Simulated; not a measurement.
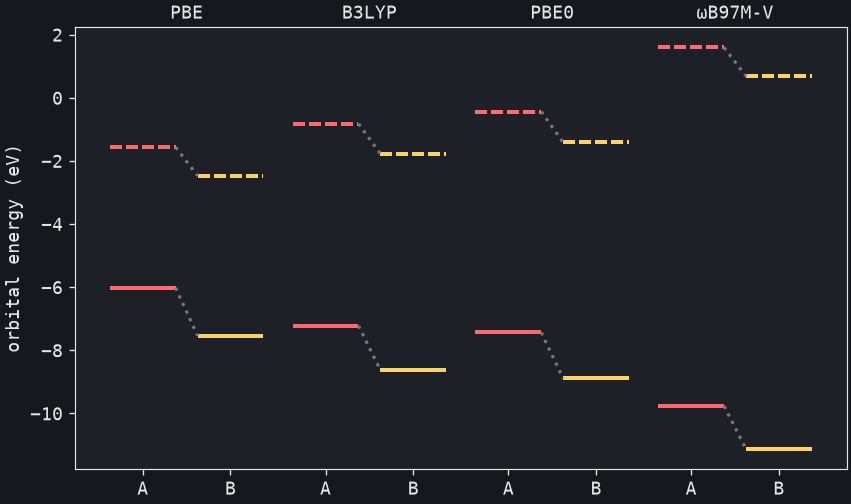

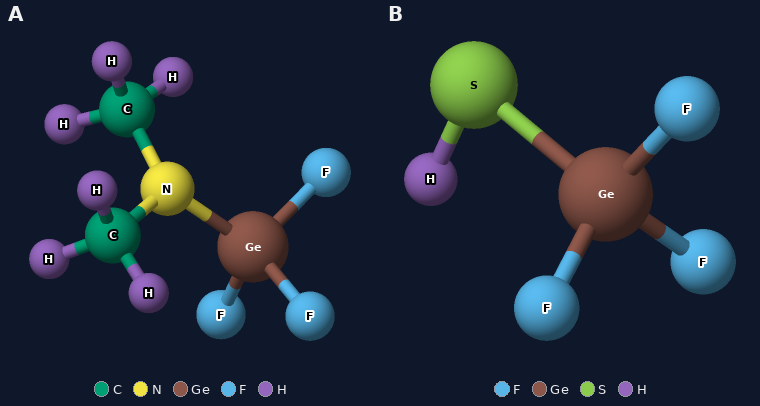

One change: A, C₂H₆F₃GeN (SMILES C[N](C)[Ge]([F])([F])[F]), becomes B, GeHSF₃ (SMILES [F][Ge]([F])([F])[SH]). C₂H₆N (bound through N) on Ge is replaced by SH. HOMO (solid) and LUMO (dashed) computed in def2-TZVPP at PBE0-D4/def2-TZVP geometries, both minima by their frequencies, gas phase. Empty levels above zero depend strongly on the basis.

Question: What does the change do to HOMO and LUMO?

Answer: PBE: the HOMO falls by 1.52 eV, the LUMO falls by 0.90 eV, and the separation goes from 4.45 to 5.07 eV. B3LYP: the HOMO falls by 1.40 eV, the LUMO falls by 0.95 eV, and the separation goes from 6.40 to 6.85 eV. PBE0: the HOMO falls by 1.46 eV, the LUMO falls by 0.98 eV, and the separation goes from 7.00 to 7.48 eV. ωB97M-V: the HOMO falls by 1.36 eV, the LUMO falls by 0.91 eV, and the separation goes from 11.36 to 11.81 eV.

Question: Do the functionals agree on the effect?

Answer: They agree on the direction for both levels; the HOMO shift lies between −1.52 and −1.36 eV and the LUMO shift between −0.98 and −0.90 eV, while the separations themselves differ by up to 6.9 eV between functionals.
